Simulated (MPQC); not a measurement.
**MP2/STO-6G run of C3H6O (propylene oxide)**

Aim: the energy change on altering one bond length of C3H6O (propylene oxide) at MP2/STO-6G, from 2 runs. 

The results are computed with MPQC 2.3.1.

6 further runs of the same task are left out: 4 that didn't finish, 2 set aside as unsound or not needed.

**1. Starting point**

C3H6O has 10 atoms, charge 0, and is taken as a singlet. SMILES: `CC1CO1`. The coordinates come from a PBE0-D4/def2-TZVP relaxation.

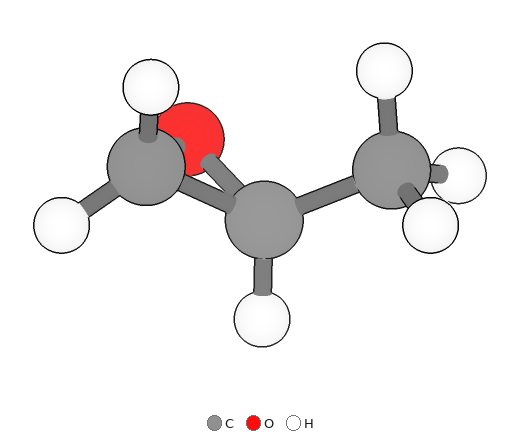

Viewed from a chosen angle; carbon grey, oxygen red, hydrogen white.

**2. A single-point energy at MP2/STO-6G**

input.in reads:

```
% emacs should use -*- KeyVal -*- mode
molecule<Molecule>: (
  symmetry = auto
  unit = angstrom
  { atoms geometry } = {
    C  [ 0.210800 0.403200 -1.162600 ]
    C  [ 0.448800 -0.233800 0.169000 ]
    C  [ -0.546800 -0.202400 1.234900 ]
    O  [ -0.330600 -1.380700 0.475800 ]
    H  [ -0.858600 0.462700 -1.372600 ]
    H  [ 0.629100 1.412900 -1.185300 ]
    H  [ 0.685000 -0.176600 -1.958300 ]
    H  [ 1.492600 -0.328400 0.468200 ]
    H  [ -1.496300 0.297800 1.056000 ]
    H  [ -0.234000 -0.254600 2.274900 ]
  }
)
basis<GaussianBasisSet>: (
  name = "STO-6G"
  molecule = $:molecule
)
mpqc: (
  checkpoint = no
  savestate = no
  restart = no
  do_energy = yes
  do_gradient = no
  optimize = no
  mole<MBPT2>: (
    molecule = $:molecule
    basis = $:basis
    memory = 1000000000
    method = mp
    nfzc = 0
    reference<CLHF>: (
      molecule = $:molecule
      basis = $:basis
      total_charge = 0
      memory = 1000000000
      print_evals = yes
      maxiter = 80
      guess_wavefunction<CLHF>: (
        molecule = $:molecule
        total_charge = 0
        memory = 1000000000
        value_accuracy = 1e-3
        basis<GaussianBasisSet>: (
          name = "STO-3G"
          molecule = $:molecule
        )
      )
    )
  )
)
```

Launch:

```console
$ mpqc input.in > input.out
```

Output:

```text
MPQC: Massively Parallel Quantum Chemistry
[...]
      CLSCF::init: total charge = 0
[...]
      nbasis = 26
[...]
      iter     1 energy = -188.7258384124 delta = 3.32951e-01
[...]
  LUMO is    17   A =   0.447948
  total scf energy = -191.3515741964
[...]
  MP2 correlation energy [au]:         -0.201635210977
  MP2 energy [au]:                   -191.553209407344
Value of the MolecularEnergy: -191.5532094073
[...]
        symmetry = c1
[...]
```

It took 2.4 s on 1 thread of Arm Neoverse V2, shared host; peak memory 0.081 GiB.

**3. The distorted shape**

job.in reads:

```
% emacs should use -*- KeyVal -*- mode
molecule<Molecule>: (
  symmetry = auto
  unit = angstrom
  { atoms geometry } = {
    C  [ 0.101326 0.421469 -1.526579 ]
    C  [ 0.339326 -0.215531 -0.194979 ]
    C  [ -0.656274 -0.184131 0.870921 ]
    O  [ -0.440074 -1.362431 0.111821 ]
    H  [ -0.968074 0.480969 -1.736579 ]
    H  [ 0.519626 1.431169 -1.549279 ]
    H  [ 0.575526 -0.158331 -2.322279 ]
    H  [ 1.383126 -0.310131 0.104221 ]
    H  [ -1.605774 0.316069 0.692021 ]
    H  [ -0.234000 -0.254600 2.274900 ]
  }
)
basis<GaussianBasisSet>: (
  name = "STO-6G"
  molecule = $:molecule
)
mpqc: (
  checkpoint = no
  savestate = no
  restart = no
  do_energy = yes
  do_gradient = no
  optimize = no
  mole<MBPT2>: (
    molecule = $:molecule
    basis = $:basis
    memory = 1000000000
    method = mp
    nfzc = 0
    reference<CLHF>: (
      molecule = $:molecule
      basis = $:basis
      total_charge = 0
      memory = 1000000000
      print_evals = yes
      maxiter = 80
      guess_wavefunction<CLHF>: (
        molecule = $:molecule
        total_charge = 0
        memory = 1000000000
        value_accuracy = 1e-3
        basis<GaussianBasisSet>: (
          name = "STO-3G"
          molecule = $:molecule
        )
      )
    )
  )
)
```

Launch:

```console
$ mpqc job.in > job.out
```

Output:

```text
MPQC: Massively Parallel Quantum Chemistry
[...]
      CLSCF::init: total charge = 0
[...]
      nbasis = 26
[...]
      iter     1 energy = -188.5868251602 delta = 3.35075e-01
[...]
  LUMO is    17   A =   0.381448
  total scf energy = -191.2795306456
[...]
  MP2 correlation energy [au]:         -0.216567471423
  MP2 energy [au]:                   -191.496098117055
Value of the MolecularEnergy: -191.4960981171
[...]
        symmetry = c1
[...]
```

Wall time 2.3 s (1 thread of Arm Neoverse V2, shared host); peak memory 0.081 GiB.

**4. What came out**

At MP2/STO-6G:

| quantity | value |
| --- | --- |
| first shape: total energy | -191.55321 Eh |
| first shape: HOMO energy (Hartree–Fock orbitals) | -9.82 eV |
| first shape: LUMO energy (Hartree–Fock orbitals) | 12.19 eV |
| first shape: HOMO–LUMO gap (Hartree–Fock orbitals) | 22.01 eV |
| first shape: correlation energy | -201.6 mEh |
| distorted shape: total energy | -191.49610 Eh |
| distorted shape: HOMO energy (Hartree–Fock orbitals) | -9.49 eV |
| distorted shape: LUMO energy (Hartree–Fock orbitals) | 10.38 eV |
| distorted shape: HOMO–LUMO gap (Hartree–Fock orbitals) | 19.87 eV |
| distorted shape: correlation energy | -216.6 mEh |
| energy change with the C3–H10 bond stretched from 1.087 to 1.468 Å | 1.554 eV |

**Reading.** With the C3–H10 bond stretched from 1.087 to 1.468 Å the energy rises by 1.55 eV (36 kcal/mol). The first shape isn't relaxed at this level, so the change isn't measured from a minimum. The minimal basis adds a large error of its own.
